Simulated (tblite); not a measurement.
**Frequency calculation of C5H13BO2Si2**

The run: frequency calculation of C5H13BO2Si2. Method and program: GFN2-xTB harmonic vibrations, gas phase (tblite 0.8.0).

It belongs to a series of runs on one base structure; here: H on Si replaced by BMe2.

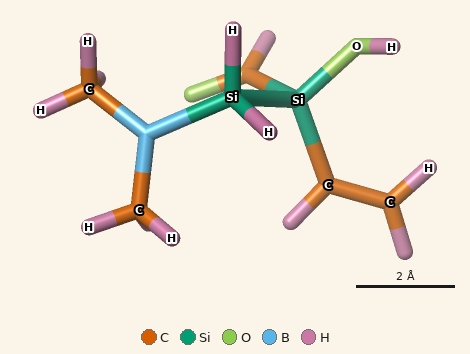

The structure as given in the input (stick view, seen at a tilt).

### The input
```
{"job": {"kind": "ir", "xc": "GFN2-xTB", "basis": "xTB"}, "charge": 0, "multiplicity": 1}
C     -3.419007     1.197760     0.472957
C     -2.235726     0.846475    -0.008921
Si    -1.289900    -0.724226     0.453168
O     -2.231184    -1.776032     1.281956
C     -1.064996    -1.680164    -1.186971
O     -0.240286    -1.366947    -2.014624
Si     0.809747    -0.268254     1.357577
B      2.004770     0.285996    -0.092644
C      1.907083     1.748994    -0.673154
C      2.918652    -0.761118    -0.826800
H     -3.916325     2.113654     0.191616
H     -3.953782     0.572627     1.170482
H     -1.749166     1.516192    -0.707454
H     -2.563257    -1.578461     2.152981
H     -1.688276    -2.581393    -1.360875
H      0.585316     0.739825     2.422358
H      1.222997    -1.449441     2.148872
H      2.834423     2.118028    -1.108298
H      1.184489     1.719994    -1.491804
H      1.545451     2.494863     0.032811
H      3.751682    -0.335426    -1.383405
H      2.275915    -1.252951    -1.562540
H      3.306629    -1.553009    -0.188107
```

The first line tells a small driver script what to run in tblite; the rest is the geometry in Å.

Run as:
```bash
OMP_NUM_THREADS=1 python <driver script> task.json out
```

### Log
```
mode    cm-1     km/mol
  1      13.5      1.50
  2      25.0      0.39
  3      46.1      0.14
  4      63.3      1.96
  5      72.9      8.06
  6      81.1      0.67
  7      91.0      0.62
  8     110.1      3.33
  9     135.3      2.26
 10     157.6      3.54
 11     170.4      2.12
 12     183.6     10.55
 13     190.8      3.36
 14     253.8     85.10
 15     278.3      2.08
 16     309.4     15.44
 17     320.4      8.67
 18     384.5     20.34
 19     414.5     29.60
 20     440.1     18.25
 21     493.4     43.84
 22     546.5     10.62
 23     551.4      5.53
 24     623.0    216.91
 25     650.7     48.91
 26     677.2      0.54
 27     695.8     15.48
 28     748.3     92.62
 29     780.7    228.04
 30     808.3     20.66
 31     849.4    173.46
 32     867.2     26.39
 33     873.8     38.87
 34     877.6    207.47
 35     910.0     20.81
 36    1002.0     11.81
 37    1025.3     12.78
 38    1102.3     95.60
 39    1128.7     75.56
 40    1272.0      1.25
 41    1342.2     59.53
 42    1378.1     41.19
 43    1387.0     21.03
 44    1417.8      0.08
 45    1470.7      2.67
 46    1479.4      6.24
 47    1494.4      0.01
 48    1505.1      2.62
 49    1653.3      2.12
 50    1717.0    185.71
 51    2089.7    407.48
 52    2114.8    301.35
 53    2711.7    187.62
 54    2968.9     10.26
 55    2980.0     19.13
 56    3012.8     15.38
 57    3016.3     51.30
 58    3021.9     18.19
 59    3023.8     40.96
 60    3036.0     23.76
 61    3072.7     36.82
 62    3094.7     48.12
 63    3672.4     17.92
```

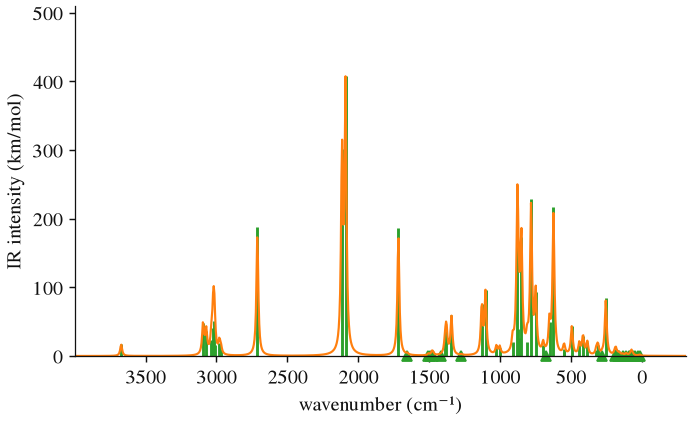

Harmonic infrared spectrum, unscaled: sticks (degenerate modes added up, dark ones marked on the axis) with a Lorentzian envelope of 16 cm⁻¹ full width, scaled to the tallest stick. 63 modes from 14 to 3672 cm⁻¹, none imaginary. The strongest line is at 2090 cm⁻¹ (407 km/mol).

### Key numbers

| quantity | value |
| --- | --- |
| outcome | converged |
| total energy | −818.6173 eV |
| zero-point energy | 104.1960 kcal/mol |
| hardware | 1 CPU thread, shared host |
| wall time | 2.4 s |
| peak memory | 0.18 GiB |

Hardware: one thread of Arm Neoverse N1. The machine was shared with other jobs.
